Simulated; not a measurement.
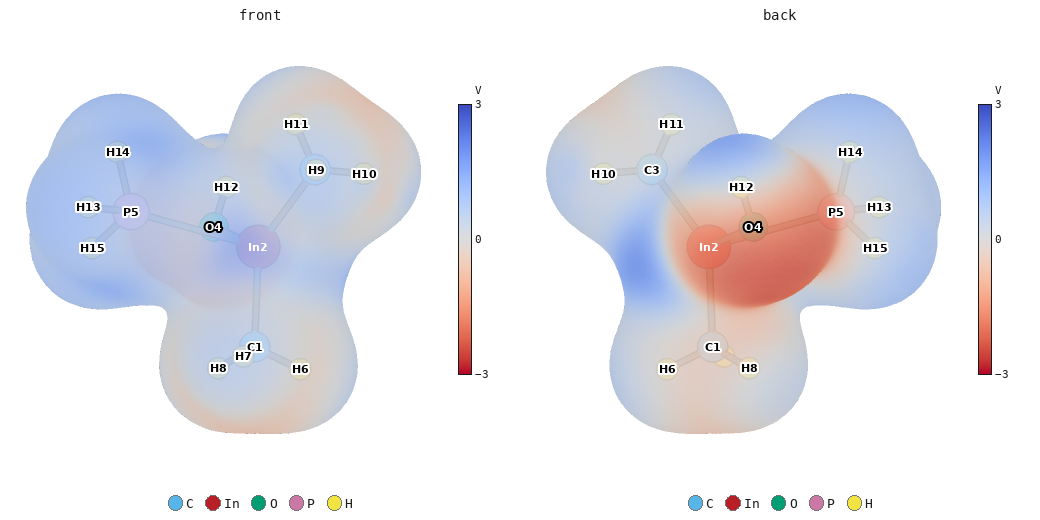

The picture shows: C$_{2}$H$_{10}$InOP (SMILES [CH3][In-]([CH3])([OH])[PH3+]). The electrostatic potential painted on the density surface at 0.002 e/bohr³, seen from the front and from behind; the colour scale runs from red (negative) to blue (positive).

Geometry: PBE0-D4/def2-TZVP; core potentials replace the inner electrons of In.

All numbers below come from RKS PBE0-D4/def2-TZVPP.

```xyz
15

C    -2.0625    0.2070    1.1723
In   -0.1788   -0.5106    0.4370
C     1.7448   -0.8914    1.3277
O    -0.4487   -1.4429   -1.3613
P     0.3523    1.4286   -1.5899
H    -2.4450   -0.4511    1.9544
H    -1.9648    1.2113    1.5878
H    -2.7797    0.2262    0.3510
H     2.0734   -0.0370    1.9217
H     1.6906   -1.7622    1.9841
H     2.4865   -1.0877    0.5520
H     0.2677   -2.0377   -1.5909
H     0.6528    2.8037   -1.7661
H     1.3296    0.9259   -2.4730
H    -0.7398    1.3671   -2.4774
```

Where is the surface potential most negative and most positive?

The most negative region (about −2.2 V) lies over O4, the most positive (about +1.7 V) over In2. O4 is a likely acceptor of a hydrogen bond.

Timing: the PBE0-D4/def2-TZVPP single point behind this (15 atoms in its input) took 6 s (wall time) on 4 threads of Arm Neoverse V2. Launch command: `dft run in.yaml --threads 4 --pin off --events-out ev --progress --plain --max-ram 11315MiB`. The host was shared, so the time is rough. The program was a development build.
